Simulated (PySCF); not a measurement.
## Frequency calculation of TaH2O2

The run: frequency calculation of TaH2O2, multiplicity 4. Method and program: UKS-based PBE0, Ta def2-TZVP with ECP60, O def2-TZVP, H def2-TZVP; non-relativistic Hamiltonian with a scalar-relativistic core potential; density fitting (PySCF 2.14.0).

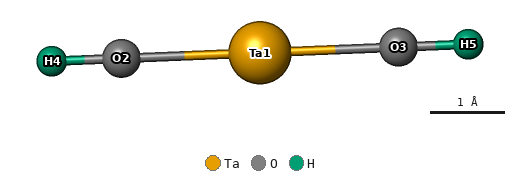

The structure (ball-and-stick view, seen at an oblique angle; atoms are numbered from 1 in the order of the input). Sticks mark near contacts. Bond lengths as drawn: H–O 0.95 Å and O–Ta 1.89 Å.

## Input file
```python
from pyscf import gto, scf, dft
mol = gto.M(atom='''
Ta     0.000000     0.000000    -0.000000
O     -0.340292     0.000000     1.859392
O      0.340292     0.000000    -1.859392
H     -0.511546     0.000000     2.795140
H      0.511546     0.000000    -2.795140''',
    basis={'Ta': 'def2-TZVP', 'O': 'def2-TZVP', 'H': 'def2-TZVP'},
    ecp={'Ta': 'def2-TZVP'},
    charge=0, spin=3)
mf = dft.UKS(mol, xc='PBE0')
mf.grids.atom_grid = (75, 302)
aux = {'Ta': 'def2-universal-JKFIT', 'O': 'def2-universal-JKFIT', 'H': 'def2-universal-JKFIT'}
mf = mf.density_fit(auxbasis=aux)
mf.conv_tol = 1e-09
mf.diis_space = 10
mf.max_cycle = 60
mf.verbose = 4
mf.kernel()
```

The script is an equivalent of the set-up of the self-consistent field. The run itself was carried out by a driver, which started from the orbitals of the step before it where there was one and computed the further properties.

Launch command:
```bash
OMP_NUM_THREADS=4 python axn.py task.json out
```

## Output
```
init E= -208.591063168899
  alpha nocc = 17  HOMO = -0.172646412419382  LUMO = 0.0431121982174138
  beta  nocc = 14  HOMO = -0.34100994511354  LUMO = -0.062817513126177
  HOMO = -0.172646412419  LUMO = -0.0628175131262  gap/eV = 2.98860
cycle= 1 E= -208.591063168897  delta_E= 1.99e-12  |g|= 3.31e-06  |ddm|= 5.7e-06
  alpha nocc = 17  HOMO = -0.172647765524253  LUMO = 0.0431108103162598
  beta  nocc = 14  HOMO = -0.341010383897925  LUMO = -0.0628183095375583
  HOMO = -0.172647765524  LUMO = -0.0628183095376  gap/eV = 2.98861
Extra cycle  E= -208.59106316889  delta_E= 6.88e-12  |g|= 5.51e-06  |ddm|= 6.6e-06
converged SCF energy = -208.59106316889  <S^2> = 3.7603716  2S+1 = 4.0051824
```

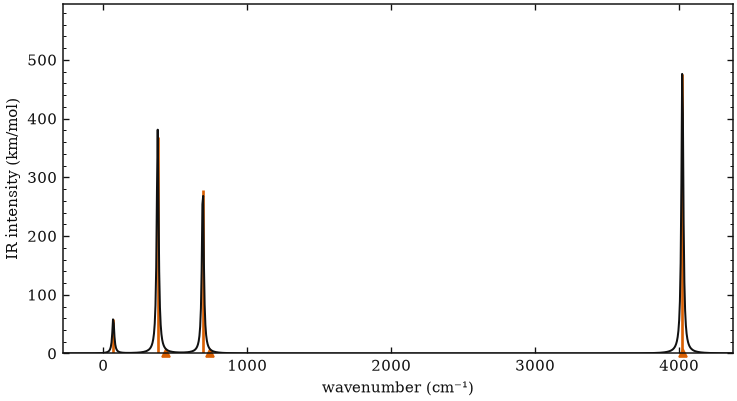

Harmonic infrared spectrum, unscaled: sticks (degenerate modes added up, dark ones marked on the axis) with a Lorentzian envelope of 16 cm⁻¹ full width, scaled to the tallest stick. 10 modes from 69 to 4025 cm⁻¹, none imaginary. The strongest line is at 4023 cm⁻¹ (476 km/mol). All modes, in cm⁻¹ (km/mol): 69 (29), 69 (29), 377 (184), 377 (184), 437 (0.0), 437 (0.0), 691 (279), 739 (0.0), 4023 (476), 4025 (0.0).

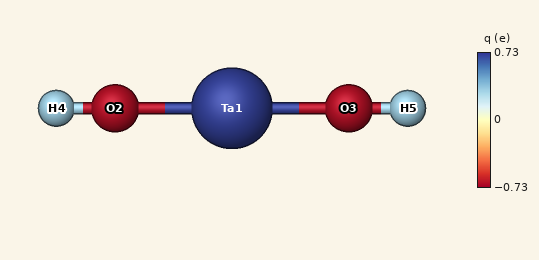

Mulliken charges, as the colour of each atom (ball-and-stick view, seen on its broad side; atoms are numbered from 1 in the order of the input; Mulliken charges depend strongly on the basis). By element: Ta +0.70, O −0.67 and H +0.32 e.

## Key numbers

```json
{"quantity": "outcome", "value": "converged"}
{"quantity": "total energy", "value": "−208.591063 hartree"}
{"quantity": "⟨S²⟩", "value": "3.760"}
{"quantity": "zero-point energy", "value": "0.025612 hartree"}
{"quantity": "dipole moment", "value": "0.00 D"}
{"quantity": "wavenumbers, lowest and highest", "value": "69 and 4025 cm⁻¹"}
{"quantity": "hardware", "value": "4 threads of Arm Neoverse V1, 24 GiB of memory available, shared host"}
{"quantity": "wall time", "value": "2.2 min (CPU time 5.1 min)"}
{"quantity": "peak memory", "value": "1.5 GiB"}
```
